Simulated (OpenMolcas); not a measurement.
**C3H5Cl (2-chloropropene) at RI-MP2/def2-TZVP (RICD fitting)**

Aim: the energy change on altering one bond length of C3H5Cl (2-chloropropene) at RI-MP2/def2-TZVP (RICD fitting), from 2 runs. 

The results are computed with OpenMolcas 26.06.

**1. Starting point**

C3H5Cl: 9 atoms, total charge 0, spin state singlet. SMILES: `C=C(C)Cl`. The coordinates come from a PBE0-D4/def2-TZVP relaxation.

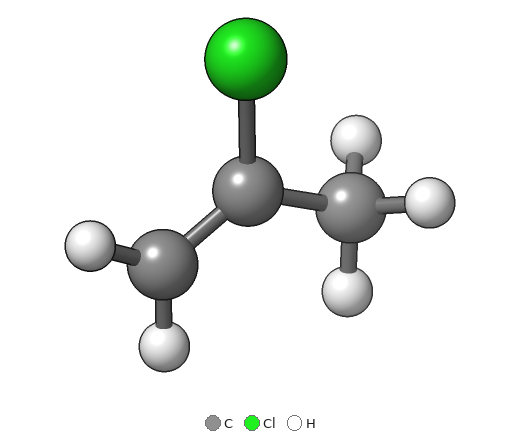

Viewed from a chosen angle; carbon grey, chlorine green, hydrogen white.

**2. The energy at RI-MP2/def2-TZVP (RICD fitting)**

Input file job.inp:

```
&GATEWAY
  BasLib=$CurrDir
  Coord
  9
  angstrom
  C       -0.231310       1.302260      -0.474160
  C       -0.190530      -0.019610      -0.427330
  C        0.323140      -0.847030       0.695450
  Cl      -0.777200      -0.951810      -1.773520
  H       -0.621600       1.834610      -1.330690
  H        0.135450       1.878140       0.367040
  H       -0.459760      -1.507750       1.076110
  H        1.148070      -1.480680       0.360190
  H        0.673750      -0.208140       1.506920
  Basis=def2-TZVP
  Group=NoSym
  RICD

&SEWARD

&SCF
  PrOrbitals=1 1

&MBPT2
  Frozen=8
```

The basis set def2-TZVP is read from a file made from the Basis Set Exchange's data (not shown).

Run with:

```console
$ export MOLCAS_MEM=1860
$ pymolcas job.inp > job.log
```

The log of the run:

```text
--- Start Module: gateway ---
[...]
--- Stop Module: gateway /rc=_RC_ALL_IS_WELL_ ---
[...]
      Basis functions          160
[...]
--- Start Module: scf ---
[...]
       Convergence after  11 Iterations
[...]
::    Total SCF energy                               -576.0495610322
[...]
      Total spin, S                                     0.0000000000
[...]
      Total electronic charge=   40.000000
      Total            charge=   -0.000000
[...]
      Dipole Moment (debye):
      Origin of the operator (angstrom)=   -0.3615   -0.3623   -0.8222
                   X=  6.6367E-01               Y=  6.1869E-01               Z=  1.5076E+00           Total=  1.7596E+00
      Quadrupole Moment (debye*angstrom):
[...]
--- Stop Module: scf /rc=_RC_ALL_IS_WELL_ ---
[...]
--- Start Module: mbpt2 ---
[...]
WARNING!
Default frozen orbitals as non valence orbitals is overwritten by user input.
Default values:   8
[...]
       Reference weight ( Cref**2 )         =        0.81110
::    Total MBPT2 energy                             -576.7236707942
[...]
--- Stop Module: mbpt2 /rc=_RC_ALL_IS_WELL_ ---
[...]
```

Wall time 13 s (1 thread of Arm Neoverse V1, shared host); peak memory 0.17 GiB.

**3. The distorted shape, same level**

Input file job.inp:

```
&GATEWAY
BasLib = $CurrDir
Coord
9
angstrom
C       -0.437528       1.460661      -0.390351
C       -0.396748       0.138791      -0.343521
C        0.116922      -0.688629       0.779259
Cl      -0.983418      -0.793409      -1.689711
H       -0.827818       1.993011      -1.246881
H       -0.070768       2.036541       0.450849
H       -0.665978      -1.349349       1.159919
H        1.148070      -1.480680       0.360190
H        0.467532      -0.049739       1.590729
Basis = def2-TZVP
Group = NoSym
RICD
&SEWARD
&SCF
PrOrbitals = 1 1
&MBPT2
Frozen = 8
```

The basis set def2-TZVP is read from a file made from the Basis Set Exchange's data (not shown).

Run with:

```console
$ export MOLCAS_MEM=1860
$ pymolcas job.inp > job.log
```

The log of the run:

```text
--- Start Module: gateway ---
[...]
--- Stop Module: gateway /rc=_RC_ALL_IS_WELL_ ---
[...]
      Basis functions          160
[...]
--- Start Module: scf ---
[...]
       Convergence after  11 Iterations
[...]
::    Total SCF energy                               -576.0175173993
[...]
      Total spin, S                                     0.0000000000
[...]
      Total electronic charge=   40.000000
      Total            charge=   -0.000000
[...]
      Dipole Moment (debye):
      Origin of the operator (angstrom)=   -0.5650   -0.2060   -0.7395
                   X=  4.8067E-01               Y=  8.1334E-01               Z=  1.5169E+00           Total=  1.7871E+00
      Quadrupole Moment (debye*angstrom):
[...]
--- Stop Module: scf /rc=_RC_ALL_IS_WELL_ ---
[...]
--- Start Module: mbpt2 ---
[...]
WARNING!
Default frozen orbitals as non valence orbitals is overwritten by user input.
Default values:   8
[...]
       Reference weight ( Cref**2 )         =        0.80745
::    Total MBPT2 energy                             -576.6947598256
[...]
--- Stop Module: mbpt2 /rc=_RC_ALL_IS_WELL_ ---
[...]
```

It took 13 s on 1 thread of Arm Neoverse V1, shared host; peak memory 0.17 GiB.

**4. Summary of results**

At RI-MP2/def2-TZVP (RICD fitting), 8 core orbitals frozen:

```
                                                         quantity          value
                                        first shape: total energy  -576.72367 Eh
                  first shape: dipole moment (mean-field density)         1.76 D
                 first shape: HOMO energy (Hartree–Fock orbitals)       -9.83 eV
                 first shape: LUMO energy (Hartree–Fock orbitals)        3.81 eV
               first shape: HOMO–LUMO gap (Hartree–Fock orbitals)       13.64 eV
         first shape: correlation energy (8 core orbitals frozen)     -674.1 mEh
                                    distorted shape: total energy  -576.69476 Eh
              distorted shape: dipole moment (mean-field density)         1.79 D
             distorted shape: HOMO energy (Hartree–Fock orbitals)       -9.83 eV
             distorted shape: LUMO energy (Hartree–Fock orbitals)        3.36 eV
           distorted shape: HOMO–LUMO gap (Hartree–Fock orbitals)       13.19 eV
     distorted shape: correlation energy (8 core orbitals frozen)     -677.2 mEh
energy change with the C3–H8 bond stretched from 1.093 to 1.366 Å       0.787 eV
```

What this shows: With the C3–H8 bond stretched from 1.093 to 1.366 Å the energy rises by 0.79 eV (18.1 kcal/mol). The first shape isn't relaxed at this level, so the change isn't measured from a minimum. Mulliken charges (first shape) of the mean-field density run from -0.30 on C1 to +0.15 on H5; they depend strongly on the basis.
